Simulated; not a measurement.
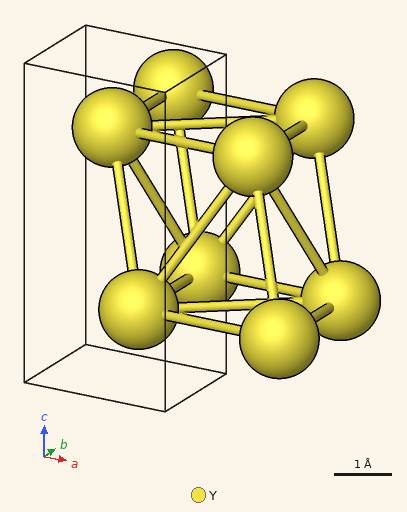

Solid Y (built on the hcp type) (coarse preliminary run), before the relaxation. The picture is a ball-and-stick view of the cell of the calculation, repeated 2 × 2 × 1 with one cell outlined, seen slightly off an axis.

Level of theory: DFT PBE, scalar-relativistic, plane waves, PAW.

Input
```yaml
crystal:
  lattice:
    - [3.65, 0.0, 0.0]
    - [-1.825, 3.1609927238, 0.0]
    - [0.0, 0.0, 5.73415]
  atoms:
    - { symbol: "Y", position: [0.3333333333, 0.6666666667, 0.75] }
    - { symbol: "Y", position: [0.6666666667, 0.3333333333, 0.25] }
basis:
  ecutwfc: 600
  ecutrho_ratio: 5
kpoints:
  mp_grid: { grid: [6, 6, 4] }
hamiltonian:
  xc: pbe
scf:
  occupations: { method: gaussian, width: 0.05 }
output:
  forces: true
  stress: true
  eigenvalues: true
relax:
  f_tol: 0.03
  max_steps: 60
  cell: { stress_tol: 0.3 }
```

Q: What does the optimiser find from here?

A: No atom moves by more than 0.005 Å relative to the cell. The volume changes by −0.3 %, with a = b 3.650 → 3.667 Å (+0.5 %), c 5.734 → 5.667 Å (−1.2 %). Near-neighbour distances that change, for instance: Y1–Y2 3.558 → 3.537 Å, Y1–Y1 3.650 → 3.667 Å. The space group stays P6_3/mmc (No. 194). Over 1 accepted move (2 points after the start) the energy falls by 1.8 meV per atom. All forces vanish by symmetry, so only the cell relaxes. Pressure: −0.10 GPa at the start and 0.01 GPa at the end. The SCF was repeated once at an unchanged geometry on a basis and grid sized afresh for the cell, which shifted the energy by less than 0.05 meV per atom at most. The run took of the order of 4 core-seconds on a shared host.

The structure at the end:

```
Y
1.0
     3.66668    0.00000    0.00000
    -1.83334    3.17544    0.00000
     0.00000    0.00000    5.66666
Y
2
Direct
  0.33333 0.66667 0.75000
  0.66667 0.33333 0.25000
```

The end point in the same view:

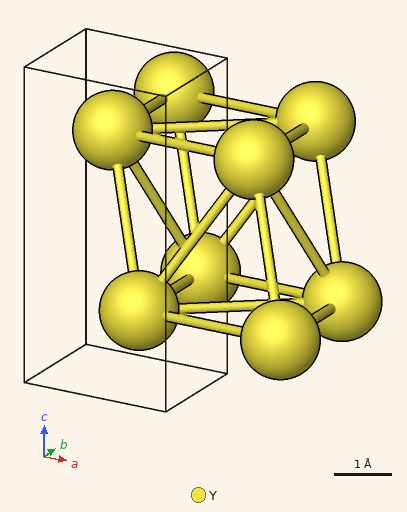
